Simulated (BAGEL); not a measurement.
**HF/3-21G (density fitting with qzvpp-jkfit) run of SiNH3F− (SMILES N[SiH-]F)**

Aim: the vertical ionisation energy of SiNH3F− at HF/3-21G (density fitting with qzvpp-jkfit), from 2 runs. 

Program for the calculation: BAGEL 1.2.2.

## (1) The molecule

SiNH3F− has 6 atoms, charge -1, and is taken as a singlet. SMILES: `N[SiH-]F`. The coordinates come from a GFN2-xTB relaxation. This is one conformer, not always the lowest.

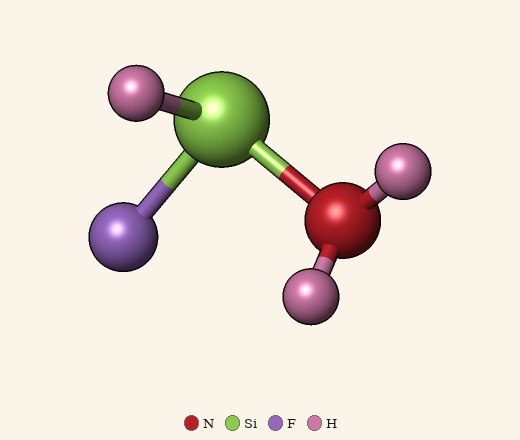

Viewed from a chosen angle; nitrogen red, silicon green, fluorine purple, hydrogen pink.

## (2) A single-point energy at HF/3-21G (density fitting with qzvpp-jkfit)

The input, hf.json:

```json
{ "bagel": [

{
  "title": "molecule",
  "basis": "3-21g",
  "df_basis": "qzvpp-jkfit",
  "angstrom": "true",
  "geometry": [
    { "atom": "N", "xyz": [   -0.706270,    0.064100,   -0.656360 ] },
    { "atom": "Si", "xyz": [   -0.018400,   -0.572650,    0.864030 ] },
    { "atom": "F", "xyz": [    1.343770,   -1.362790,    0.175370 ] },
    { "atom": "H", "xyz": [   -1.421390,    0.759670,   -0.473570 ] },
    { "atom": "H", "xyz": [   -0.032070,    0.487510,   -1.296370 ] },
    { "atom": "H", "xyz": [    0.834370,    0.624160,    1.386900 ] }
  ]
},
{
  "title": "hf",
  "charge": -1
},
{
  "title": "print",
  "file": "orbitals.molden",
  "orbitals": "true"
}

]}
```

Command:

```console
$ BAGEL_NUM_THREADS=1 BAGEL hf.json > hf.out
```

The program printed:

```text
* using 1 threads per process

  ===============================================================
  ===============================================================

  *** Geometry ***

  { "atom" : "N", "xyz" : [     -1.334657,      0.121131,     -1.240341 ] },
  { "atom" : "Si", "xyz" : [     -0.034771,     -1.082152,      1.632780 ] },
  { "atom" : "F", "xyz" : [      2.539357,     -2.575300,      0.331401 ] },
  { "atom" : "H", "xyz" : [     -2.686038,      1.435568,     -0.894918 ] },
  { "atom" : "H", "xyz" : [     -0.060604,      0.921260,     -2.449784 ] },
  { "atom" : "H", "xyz" : [      1.576731,      1.179491,      2.620861 ] },

  Number of auxiliary basis functions:      336

  Since a DF basis is specified, we compute 2- and 3-index integrals:
    o Being stored without compression. Storage requirement is 0.004 GB

  Number of basis functions:       37
  Number of electrons      :       33

    * METHOD: MOLECULE                             0.06

  *** RHF ***

  === Nuclear Repulsion ===
   105.9374502926

      * DIIS with orbital gradients will be used.

  === RHF iteration (3-21g) ===
      0       -442.04210879          0.04035143           0.01
      1       -442.17578973          0.02145351           0.01
      2       -442.22072051          0.00148029           0.01
      3       -442.22169778          0.00035176           0.01
      4       -442.22177119          0.00009757           0.01
      5       -442.22177501          0.00003361           0.01
      6       -442.22177531          0.00001076           0.01
      7       -442.22177536          0.00000297           0.01
      8       -442.22177536          0.00000091           0.01
      9       -442.22177536          0.00000032           0.01
     10       -442.22177536          0.00000010           0.01
     11       -442.22177536          0.00000003           0.01
     12       -442.22177536          0.00000001           0.01
    * SCF iteration converged.

    * Permanent dipole moment:
           (    0.112415,    -0.777260,     0.803209) a.u.

    * METHOD: HF                                   0.18

    * METHOD: PRINT                                0.00

  ===============================================================
```

It took 0.48 s on 1 thread of Arm Neoverse V2, shared host; peak memory 0.083 GiB.

## (3) Doublet neutral SiNH3F, same level

The input, input.json:

```json
{ "bagel": [

{
  "title": "molecule",
  "basis": "3-21g",
  "df_basis": "qzvpp-jkfit",
  "angstrom": true,
  "geometry": [
    { "atom": "N", "xyz": [      -0.706270,       0.064100,      -0.656360 ] },
    { "atom": "Si", "xyz": [      -0.018400,      -0.572650,       0.864030 ] },
    { "atom": "F", "xyz": [       1.343770,      -1.362790,       0.175370 ] },
    { "atom": "H", "xyz": [      -1.421390,       0.759670,      -0.473570 ] },
    { "atom": "H", "xyz": [      -0.032070,       0.487510,      -1.296370 ] },
    { "atom": "H", "xyz": [       0.834370,       0.624160,       1.386900 ] }
  ]
},

{ "title": "uhf", "nopen": 1 },

{ "title": "print", "file": "orbitals.molden", "orbitals": true }

]}
```

Command:

```console
$ BAGEL_NUM_THREADS=1 BAGEL input.json > input.out
```

The program printed:

```text
* using 1 threads per process

  ===============================================================
  ===============================================================

  *** Geometry ***

  { "atom" : "N", "xyz" : [     -1.334657,      0.121131,     -1.240341 ] },
  { "atom" : "Si", "xyz" : [     -0.034771,     -1.082152,      1.632780 ] },
  { "atom" : "F", "xyz" : [      2.539357,     -2.575300,      0.331401 ] },
  { "atom" : "H", "xyz" : [     -2.686038,      1.435568,     -0.894918 ] },
  { "atom" : "H", "xyz" : [     -0.060604,      0.921260,     -2.449784 ] },
  { "atom" : "H", "xyz" : [      1.576731,      1.179491,      2.620861 ] },

  Number of auxiliary basis functions:      336

  Since a DF basis is specified, we compute 2- and 3-index integrals:
    o Being stored without compression. Storage requirement is 0.004 GB

  Number of basis functions:       37
  Number of electrons      :       33

    * METHOD: MOLECULE                             0.06

  *** Open-shell HF ***

  === Nuclear Repulsion ===
   105.9374502926

      * DIIS with orbital gradients will be used.

  === UHF iteration (3-21g) ===
      0       -442.01771180          0.07784322           0.02
      1       -442.14485209          0.04505235           0.02
      2       -442.18038664          0.02619639           0.02
      3       -442.19647556          0.00134231           0.02
      4       -442.19678900          0.00039238           0.02
      5       -442.19682606          0.00015788           0.02
      6       -442.19683327          0.00007525           0.02
      7       -442.19683654          0.00004094           0.02
      8       -442.19683799          0.00002320           0.02
      9       -442.19683854          0.00000898           0.02
     10       -442.19683859          0.00000348           0.02
     11       -442.19683860          0.00000176           0.02
     12       -442.19683860          0.00000097           0.02
     13       -442.19683860          0.00000052           0.02
     14       -442.19683860          0.00000023           0.02
     15       -442.19683860          0.00000014           0.02
     16       -442.19683860          0.00000010           0.02
     17       -442.19683860          0.00000005           0.02
     18       -442.19683860          0.00000002           0.02
     19       -442.19683860          0.00000001           0.02
     20       -442.19683860          0.00000001           0.02
    * SCF iteration converged.

    * S^2 (UHF) is 0.7575

    * Permanent dipole moment:
           (    0.874204,    -0.722555,    -0.715618) a.u.

    * METHOD: UHF                                  0.46

    * METHOD: PRINT                                0.00

  ===============================================================
```

Wall time 0.76 s (1 thread of Arm Neoverse V2, shared host); peak memory 0.083 GiB.

## (4) Results

At HF/3-21G (density fitting with qzvpp-jkfit):

| quantity | value |
| --- | --- |
| singlet SiNH3F−: total energy | -442.22178 Eh |
| singlet SiNH3F−: HOMO energy | -1.32 eV |
| singlet SiNH3F−: LUMO energy | 10.51 eV |
| singlet SiNH3F−: HOMO–LUMO gap (to an unbound level, set by the basis) | 11.83 eV |
| doublet neutral SiNH3F: total energy | -442.19684 Eh |
| doublet neutral SiNH3F: dipole moment | 3.41 D |
| doublet neutral SiNH3F: ⟨S²⟩ | 0.757 |
| vertical detachment energy (to the doublet neutral) | 0.679 eV |

What this shows: Removing an electron at fixed nuclei costs 0.68 eV (65.5 kJ/mol). The negative HOMO energy of the first species, 1.32 eV, lies 0.65 eV above that difference.
